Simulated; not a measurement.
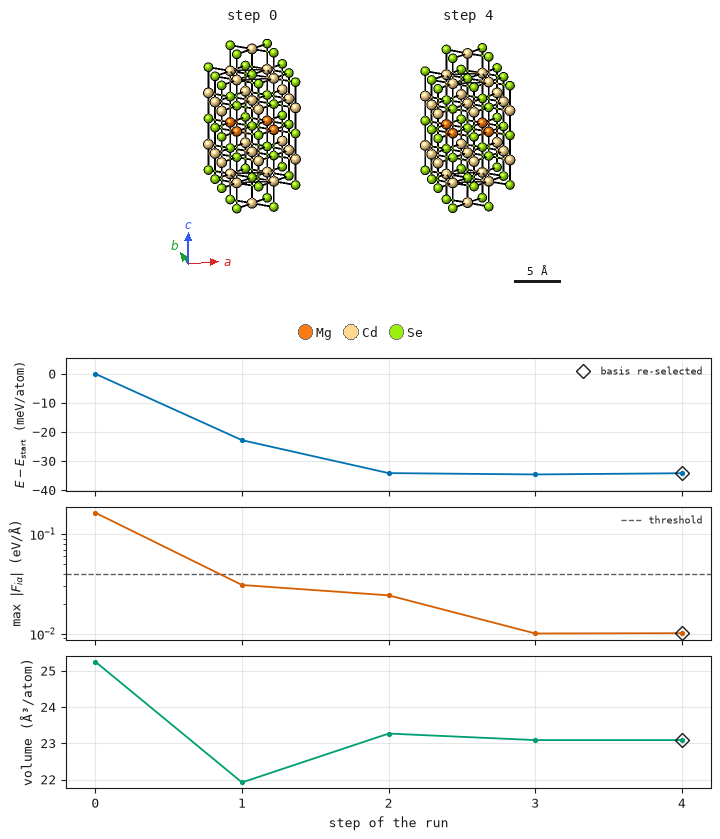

First and last geometry of a relaxation of solid MgCd3Se4 (a generated structure, set up in P4/mmm) (coarse preliminary run), with the history of the run. A ball-and-stick model of the cell of the calculation, seen slightly off an axis.

Computed with DFT PBE, scalar-relativistic, plane waves, PAW. Settings: plane-wave cutoff 420 eV; k-point mesh 4 × 4 × 2; occupations gaussian; smearing width 0.1 eV; no spin polarisation; cell and atoms relaxed; force threshold 0.04 eV/Å; at most 70 steps.

Question: What do the curves and the structures tell?

Answer: It converged. After 3 accepted moves (4 points after the start) the energy has fallen by 34.2 meV per atom. Largest force component: 0.16 eV/Å at the start, 0.01 eV/Å at the end. The pressure goes from −4.35 to −0.05 GPa. At 1 point the geometry stayed and the basis and grid were re-selected for the new cell (energy shift of 0.4 meV per atom at most each time). The largest moves relative to the cell, 0.056 Å, are those of Se atoms. By element the largest moves are Se 0.056 Å, Cd 0.013 Å. Mg stays in place. Cell: a = b 4.149 → 4.039 Å (−2.7 %), c 11.735 → 11.325 Å (−3.5 %). Volume −8.6 %. Near-neighbour distances that change, for instance: Mg–Se 2.934 → 2.775 Å, Cd–Se 2.934 → 2.818 Å, Cd–Se 2.934 → 2.844 Å, Mg–Se 2.934 → 2.856 Å. The space group stays P4/mmm (No. 123). Cost: 54 s on 1 thread of Arm Neoverse V2, with other jobs on the host, peak memory 0.52 GiB.

Limits of the set-up: the k-point mesh may be coarse for a cell with partly filled bands.
